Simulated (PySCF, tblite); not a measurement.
# C₉H₁₀: changes of charge, electronic excitations

Aim: compute the changes of charge, electronic excitations of C₉H₁₀ (`C=CCc1ccccc1`).

Programs: tblite 0.8.0 and PySCF 2.14.0, with routines of our own; each step states its level. All values are computed. Atoms count from 0.

## 1. The starting structure

19 atoms, charge 0, multiplicity 1; geometry from: start built from the parent or by distance geometry.

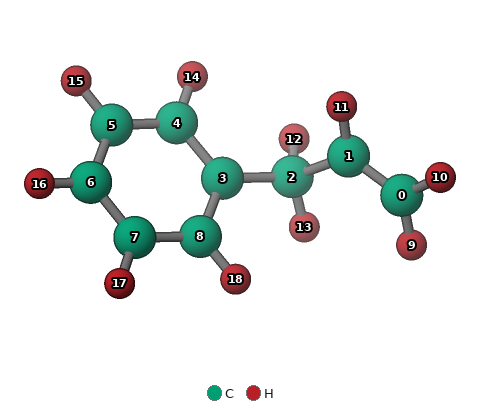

The starting geometry (carbon teal, hydrogen red).

## 2. Optimising the geometry with GFN2-xTB

The job: settings as JSON, then the geometry in Å.

```
{"job": {"kind": "relax", "xc": "GFN2-xTB", "basis": "xTB"}, "charge": 0, "multiplicity": 1}
C     -3.050400     0.158400    -1.223300
C     -2.137700     0.666700    -0.423700
C     -1.390400    -0.150600     0.651200
C      0.086200    -0.127000     0.425100
C      0.904400     0.731600     1.182300
C      2.278400     0.739800     0.963000
C      2.865600    -0.117900     0.032300
C      2.071800    -0.985200    -0.684200
C      0.687700    -1.008900    -0.492700
H     -3.382900    -0.878400    -1.168900
H     -3.554400     0.795200    -1.963000
H     -1.862800     1.701500    -0.484800
H     -1.659000     0.276400     1.650700
H     -1.756300    -1.182900     0.660700
H      0.465600     1.437100     1.896100
H      2.910000     1.425300     1.561100
H      3.941900    -0.111100    -0.109000
H      2.504200    -1.676700    -1.421100
H      0.058300    -1.674600    -1.066800
```

Run with:

```bash
$ OMP_NUM_THREADS=1 python redox_run.py task.json out
```

One launch serves the whole session: the jobs run in the order shown.

Log:

```text
step      E/eV     max force
  0    -661.67589    1.377
  1    -661.74842    0.669
  2    -661.76942    0.363
  3    -661.78401    0.252
  4    -661.78884    0.172
  5    -661.79073    0.131
  6    -661.79229    0.096
  7    -661.79335    0.076
  8    -661.79414    0.062
  9    -661.79468    0.048
 10    -661.79512    0.049
 11    -661.79556    0.053
 12    -661.79599    0.051
 13    -661.79637    0.049
 14    -661.79669    0.043
 15    -661.79697    0.044
 16    -661.79720    0.043
 17    -661.79740    0.039
 18    -661.79756    0.033
 19    -661.79771    0.034
 20    -661.79785    0.036
 21    -661.79801    0.031
 22    -661.79819    0.035
 23    -661.79837    0.038
 24    -661.79853    0.039
 25    -661.79866    0.029
 26    -661.79877    0.023
 27    -661.79887    0.021
 28    -661.79897    0.020
 29    -661.79908    0.023
 30    -661.79919    0.024
 31    -661.79932    0.025
 32    -661.79946    0.025
 33    -661.79960    0.025
 34    -661.79976    0.033
 35    -661.79991    0.032
 36    -661.80002    0.020
 37    -661.80009    0.018
 38    -661.80014    0.018
 39    -661.80020    0.023
 40    -661.80026    0.023
 41    -661.80032    0.020
 42    -661.80036    0.018
 43    -661.80040    0.017
 44    -661.80044    0.015
 45    -661.80048    0.013
 46    -661.80051    0.012
 47    -661.80053    0.012
 48    -661.80055    0.013
 49    -661.80057    0.012
 50    -661.80058    0.012
 51    -661.80060    0.010
 52    -661.80061    0.008
```

Relaxation path: (not every step is listed)

```
step  energy from step 0 (eV)  largest force (eV/Å)
   0                   0.0000                1.3771
   1                  -0.0725                0.6685
   2                  -0.0935                0.3632
   3                  -0.1081                0.2516
   4                  -0.1130                0.1720
   5                  -0.1148                0.1312
   6                  -0.1164                0.0957
   7                  -0.1175                0.0756
   8                  -0.1182                0.0618
  11                  -0.1197                0.0533
  14                  -0.1208                0.0430
  17                  -0.1215                0.0387
  20                  -0.1220                0.0356
  23                  -0.1225                0.0381
  26                  -0.1229                0.0234
  29                  -0.1232                0.0227
  32                  -0.1236                0.0247
  35                  -0.1240                0.0318
  38                  -0.1243                0.0182
  41                  -0.1244                0.0204
  44                  -0.1245                0.0147
  47                  -0.1246                0.0122
  48                  -0.1247                0.0128
  49                  -0.1247                0.0118
  50                  -0.1247                0.0121
  51                  -0.1247                0.0102
  52                  -0.1247                0.0081
```

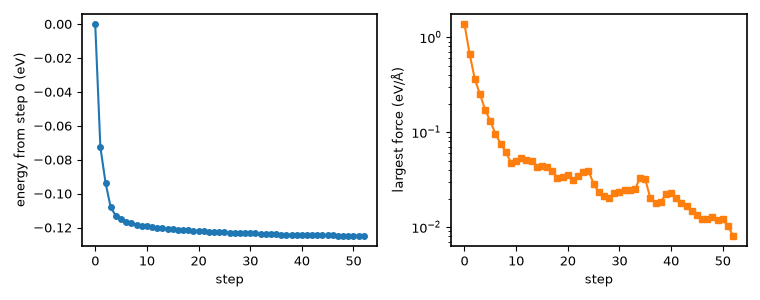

Energy and force, step by step.

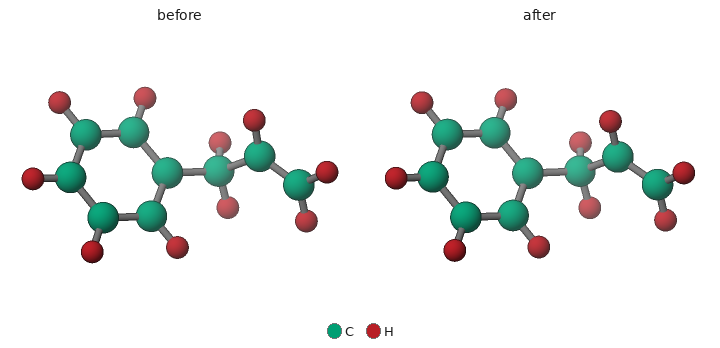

Before and after, at one scale.

Distances of close pairs at the start and the end, largest changes first:

```
  bond  before (Å)  after (Å)  change (Å)
 C1–C2       1.543      1.500      -0.043
C5–H15       1.107      1.080      -0.027
C2–H12       1.120      1.094      -0.026
C0–H10       1.098      1.077      -0.022
 C3–C4       1.407      1.388      -0.019
C7–H17       1.099      1.080      -0.019
 C3–C8       1.408      1.389      -0.018
 C7–C8       1.397      1.383      -0.014
```

The end geometry stands in the next job.

## 3. Harmonic vibrations with GFN2-xTB

The job: settings as JSON, then the geometry in Å.

```
{"job": {"kind": "ir", "xc": "GFN2-xTB", "basis": "xTB"}, "charge": 0, "multiplicity": 1}
C     -2.992610     0.167980    -1.227465
C     -2.079723     0.638069    -0.399478
C     -1.414551    -0.165116     0.679362
C      0.077410    -0.154070     0.471994
C      0.891125     0.724022     1.174868
C      2.256676     0.752017     0.951300
C      2.824814    -0.096176     0.017128
C      2.020221    -0.971493    -0.692964
C      0.655883    -0.998243    -0.467647
H     -3.337585    -0.851965    -1.172016
H     -3.440894     0.780395    -1.991447
H     -1.744466     1.664452    -0.475730
H     -1.651171     0.277467     1.651030
H     -1.792429    -1.189305     0.661399
H      0.453423     1.389547     1.906020
H      2.878008     1.438533     1.507863
H      3.890314    -0.074542    -0.158253
H      2.457880    -1.634256    -1.425454
H      0.028070    -1.678815    -1.025433
```

Log:

```text
mode    cm-1     km/mol
  1      16.8      0.01
  2      56.5      0.03
  3     127.7      0.12
  4     267.6      0.23
  5     311.5      0.06
  6     370.6      0.00
  7     399.5      0.71
  8     481.1      3.61
  9     515.4      0.71
 10     592.4      0.05
 11     633.1      2.80
 12     675.2      4.24
 13     753.8     18.32
 14     830.6      1.10
 15     877.3      0.01
 16     892.7     12.41
 17     899.8      0.23
 18     916.9      4.80
 19     928.6      0.00
 20     931.7      0.01
 21     956.9      5.76
 22     990.0      1.64
 23    1022.3     14.32
 24    1084.5      2.37
 25    1087.9      2.84
 26    1127.1      0.91
 27    1178.5      5.99
 28    1182.7      0.21
 29    1200.1      0.55
 30    1229.2      7.30
 31    1266.1      1.99
 32    1292.9      0.19
 33    1301.7      9.31
 34    1326.2      0.36
 35    1415.7      4.79
 36    1442.7      0.09
 37    1467.1      0.98
 38    1481.7      5.54
 39    1594.3      0.41
 40    1605.9     10.45
 41    1717.8     18.08
 42    2955.1     30.93
 43    2982.0     28.80
 44    3056.2     33.31
 45    3066.2     17.93
 46    3069.6      7.76
 47    3076.3     20.50
 48    3081.8    107.63
 49    3091.4     52.56
 50    3095.7     26.98
 51    3122.1     57.04
ZPE 412.990  H(298)-E 437.671  G(298)-E 325.652 kJ/mol  S 375.72 J/(mol K)
```

Which atoms move in the most intense modes:

```
cm⁻¹  km/mol                                   atoms
2955    30.9                                H12 92 %
2982    28.8                                H13 92 %
3056    33.3                                H11 90 %
3076    20.5  H16 37 %, H18 23 %, H15 18 %, H14 12 %
3082   107.6            H15 33 %, H17 32 %, H18 20 %
3091    52.6            H16 46 %, H15 21 %, H17 19 %
3096    27.0                       H9 68 %, H10 26 %
3122    57.0                       H10 65 %, H9 23 %
```

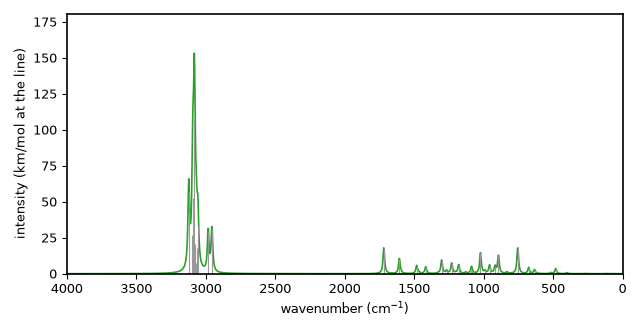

The infrared spectrum from these modes, unscaled. Lines are broadened to a width of 14 cm⁻¹ (Lorentzian).

## 4. Relaxing the molecule at PBE0-D3(BJ)/def2-SVP

Settings changed since step 3:

```diff
@@ -1,2 +1,2 @@
-{"job": {"kind": "ir", "xc": "GFN2-xTB", "basis": "xTB"}, "charge": 0, "multiplicity": 1}
+{"job": {"xc": "PBE0", "basis": "def2-SVP", "d3": "d3bj", "grid": 1, "kind": "geom"}, "charge": 0, "multiplicity": 1}
 C     -2.992610     0.167980    -1.227465
```

Log:

```text
step   0  E = -348.29909572  max force = 0.012605
step   1  E = -348.30139397  max force = 0.002711
step   2  E = -348.30144541  max force = 0.000227
step   3  E = -348.30148957  max force = 0.001215
step   4  E = -348.30161436  max force = 0.002917
step   5  E = -348.30173015  max force = 0.002808
step   6  E = -348.30176396  max force = 0.001232
step   7  E = -348.30180736  max force = 0.000439
step   8  E = -348.30181349  max force = 0.000409
optimisation converged
```

It took 2.1 min on 1 thread of Arm Neoverse V1, shared host; peak memory 0.8 GiB.

The steps of the relaxation:

```
step  energy from step 0 (eV)  largest force component (eV/Å)
   0                   0.0000                          0.6482
   1                  -0.0625                          0.1394
   2                  -0.0639                          0.0117
   3                  -0.0651                          0.0625
   4                  -0.0685                          0.1500
   5                  -0.0717                          0.1444
   6                  -0.0726                          0.0634
   7                  -0.0738                          0.0226
   8                  -0.0740                          0.0210
```

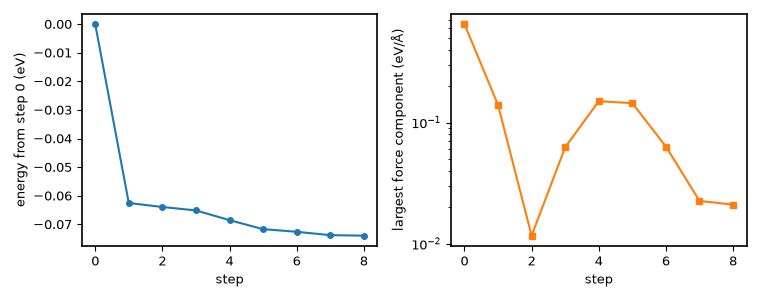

Energy and force, step by step.

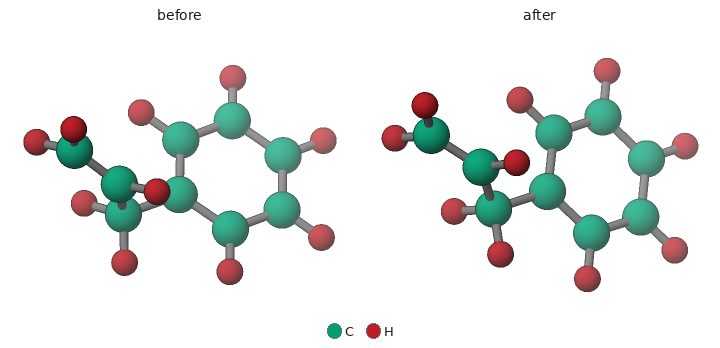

The geometry before (left) and after (right).

Distances of close pairs at the start and the end, largest changes first:

```
  bond  before (Å)  after (Å)  change (Å)
 C0–H9       1.078      1.095      +0.017
C0–H10       1.077      1.093      +0.016
C1–H11       1.082      1.098      +0.015
 C0–C1       1.319      1.334      +0.014
C4–H14       1.081      1.094      +0.013
C6–H16       1.080      1.093      +0.013
C5–H15       1.080      1.093      +0.013
C7–H17       1.080      1.093      +0.013
```

The next job starts from the end point, and lists it.

```
                         at the end point                value
  point group (found at 0.08 Å tolerance)                   C1
rotational constants (GHz, main isotopes)  4.217, 0.986, 0.832
                        dipole moment (D)                 0.17
```

## 5. Harmonic vibrations (C9H10): PBE0-D3(BJ)/def2-SVP

The job: settings as JSON, then the geometry in Å.

```
{"job": {"xc": "PBE0", "basis": "def2-SVP", "d3": "d3bj", "grid": 2, "kind": "hessian"}, "charge": 0, "multiplicity": 1}
C     -2.998315    -0.143026    -1.378984
C     -2.111199     0.564215    -0.678183
C     -1.438355     0.101286     0.577278
C      0.066273     0.017116     0.454825
C      0.902788     0.583425     1.421462
C      2.289367     0.482462     1.316768
C      2.862237    -0.186260     0.237256
C      2.038379    -0.750946    -0.736203
C      0.654015    -0.647300    -0.628283
H     -3.307252    -1.144578    -1.060759
H     -3.452016     0.251198    -2.292191
H     -1.819387     1.560631    -1.034093
H     -1.686139     0.789878     1.403130
H     -1.840396    -0.886163     0.864002
H      0.459945     1.111316     2.271293
H      2.925641     0.932298     2.083202
H      3.948815    -0.265260     0.152272
H      2.478430    -1.275084    -1.588509
H      0.011059    -1.083744    -1.397687
```

Log:

```text
coarse grid: 15976 points
cycle   1  E = -348.2068105570  dE =  1.188e+00  |g| = 3.687e-01  |ddm| = 5.022e+00
cycle   2  E = -348.2135280961  dE = -6.718e-03  |g| = 3.532e-01  |ddm| = 9.804e-01
cycle   3  E = -348.2481651858  dE = -3.464e-02  |g| = 2.834e-02  |ddm| = 4.459e-01
cycle   4  E = -348.2481112108  dE =  5.398e-05  |g| = 3.074e-02  |ddm| = 7.066e-02
cycle   5  E = -348.2483756522  dE = -2.644e-04  |g| = 5.613e-03  |ddm| = 4.112e-02
cycle   6  E = -348.2483834324  dE = -7.780e-06  |g| = 1.652e-03  |ddm| = 8.328e-03
final grid: 154592 points
cycle   7  E = -348.3018424092  dE = -3.010e-05  |g| = 7.858e-03  |ddm| = 4.480e-02
cycle   8  E = -348.3018372041  dE =  5.205e-06  |g| = 9.028e-03  |ddm| = 2.140e-02
cycle   9  E = -348.3018593082  dE = -2.210e-05  |g| = 2.032e-03  |ddm| = 1.260e-02
cycle  10  E = -348.3018604689  dE = -1.161e-06  |g| = 1.920e-04  |ddm| = 2.371e-03
cycle  11  E = -348.3018604771  dE = -8.271e-09  |g| = 6.776e-05  |ddm| = 3.284e-04
cycle  12  E = -348.3018604782  dE = -1.017e-09  |g| = 2.665e-05  |ddm| = 1.055e-04
cycle  13  E = -348.3018604783  dE = -1.720e-10  |g| = 8.991e-06  |ddm| = 3.851e-05
cycle  14  E = -348.3018604784  dE = -2.353e-11  |g| = 1.323e-06  |ddm| = 1.116e-05
converged SCF energy = -348.3018604784

mode    cm-1
  1      32.1
  2      84.4
  3     152.3
  4     270.2
  5     334.3
  6     402.9
  7     419.3
  8     499.0
  9     537.9
 10     632.2
 11     675.3
 12     725.1
 13     763.6
 14     842.9
 15     868.3
 16     902.6
 17     945.7
 18     946.2
 19     960.9
 20    1004.4
 21    1018.8
 22    1025.7
 23    1035.4
 24    1063.2
 25    1105.1
 26    1125.0
 27    1169.5
 28    1191.3
 29    1225.7
 30    1228.2
 31    1299.1
 32    1316.6
 33    1346.9
 34    1401.8
 35    1424.8
 36    1445.7
 37    1493.2
 38    1539.5
 39    1670.4
 40    1694.0
 41    1742.4
 42    3047.8
 43    3101.6
 44    3153.0
 45    3166.9
 46    3191.6
 47    3197.8
 48    3207.2
 49    3215.0
 50    3225.5
 51    3258.4
ZPE 426.628  H(298)-E 450.336  G(298)-E 340.683 kJ/mol  S 367.78 J/(mol K)
```

Run time: 19 min. Hardware: 1 thread of Arm Neoverse V1, shared host; peak memory 2.7 GiB.

Zero-point energy 426.63 kJ/mol (xTB gave 412.99).

## 6. Single point (C₉H₁₀): wB97X-D3(BJ)/ma-def2-SVP

Geometry: PBE0-D3(BJ)/def2-SVP.

Settings changed since step 5:

```diff
@@ -1,2 +1,2 @@
-{"job": {"xc": "PBE0", "basis": "def2-SVP", "d3": "d3bj", "grid": 2, "kind": "hessian"}, "charge": 0, "multiplicity": 1}
+{"job": {"kind": "sp", "xc": "wB97X", "basis": "ma-def2-SVP", "d3": "d3bj", "grid": 2}, "charge": 0, "multiplicity": 1}
 C     -2.998315    -0.143026    -1.378984
```

Log:

```text
coarse grid: 15976 points
cycle   1  E = -348.8257704830  dE =  1.727e+00  |g| = 2.664e-01  |ddm| = 9.150e+00
cycle   2  E = -348.8506133762  dE = -2.484e-02  |g| = 1.081e-01  |ddm| = 1.618e+00
cycle   3  E = -348.8530642452  dE = -2.451e-03  |g| = 5.940e-02  |ddm| = 4.173e-01
cycle   4  E = -348.8539741755  dE = -9.099e-04  |g| = 1.547e-02  |ddm| = 1.935e-01
cycle   5  E = -348.8540387882  dE = -6.461e-05  |g| = 2.409e-03  |ddm| = 4.173e-02
cycle   6  E = -348.8540412325  dE = -2.444e-06  |g| = 9.110e-04  |ddm| = 1.215e-02
final grid: 154592 points
cycle   7  E = -348.8946882636  dE = -1.697e-05  |g| = 2.072e-03  |ddm| = 9.314e-02
cycle   8  E = -348.8946890009  dE = -7.373e-07  |g| = 1.383e-03  |ddm| = 1.278e-02
cycle   9  E = -348.8946894949  dE = -4.939e-07  |g| = 2.447e-04  |ddm| = 3.472e-03
cycle  10  E = -348.8946895076  dE = -1.278e-08  |g| = 1.400e-04  |ddm| = 1.241e-03
cycle  11  E = -348.8946895131  dE = -5.512e-09  |g| = 1.566e-05  |ddm| = 4.687e-04
converged SCF energy = -348.8946895131
```

It took 15 s on 1 thread of Arm Neoverse V1, shared host; peak memory 1.1 GiB.

## 7. Single point (C9H10+ (doublet)): wB97X-D3(BJ)/ma-def2-SVP

Geometry: PBE0-D3(BJ)/def2-SVP, that of another charge or spin state.

Settings changed since step 6:

```diff
@@ -1,2 +1,2 @@
-{"job": {"kind": "sp", "xc": "wB97X", "basis": "ma-def2-SVP", "d3": "d3bj", "grid": 2}, "charge": 0, "multiplicity": 1}
+{"job": {"kind": "sp", "xc": "wB97X", "basis": "ma-def2-SVP", "d3": "d3bj", "grid": 2}, "charge": 1, "multiplicity": 2}
 C     -2.998315    -0.143026    -1.378984
```

Log:

```text
final grid: 154592 points
cycle   1  E = -348.5651081394  dE = -5.263e-10  |g| = 8.314e-06  |ddm| = 5.455e-05
converged SCF energy = -348.5651081394
```

Run time: 1.8 min. Hardware: 1 thread of Arm Neoverse V1, shared host; peak memory 1.4 GiB.

(Part 1 of 4 ends here.)
